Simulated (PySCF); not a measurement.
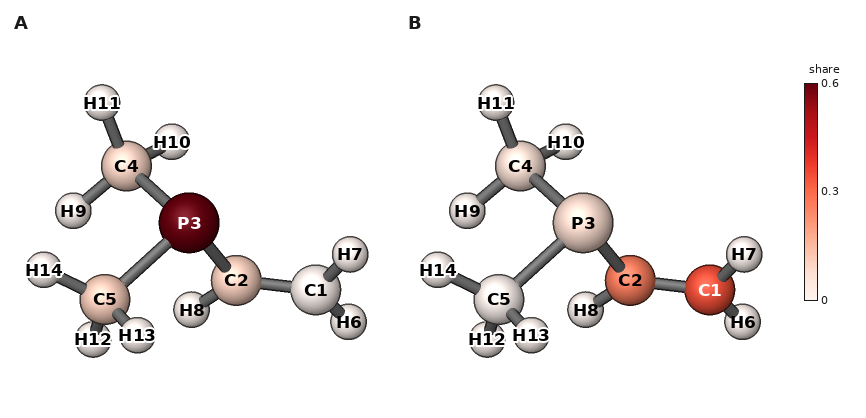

Each panel colours the atoms by their Löwdin share in one orbital (up to four of the largest shares; other atoms are shown as zero). Geometry: a distorted geometry made from a computed GFN2-xTB structure, not a minimum. Level of theory: B3LYP/def2-SVPD (PySCF 2.14.0).

### The panels show the HOMO, LUMO, in some order. Which is which?

A: HOMO, −6.72 eV; P3 0.60, C5 0.10, C2 0.10, C4 0.09
B: LUMO, −0.44 eV; C1 0.34, C2 0.26, P3 0.08, C4 0.06

Timing: the TDDFT B3LYP/def2-SVPD run behind this (14 atoms in its input) took 18 s of wall time on one thread (processor not recorded).
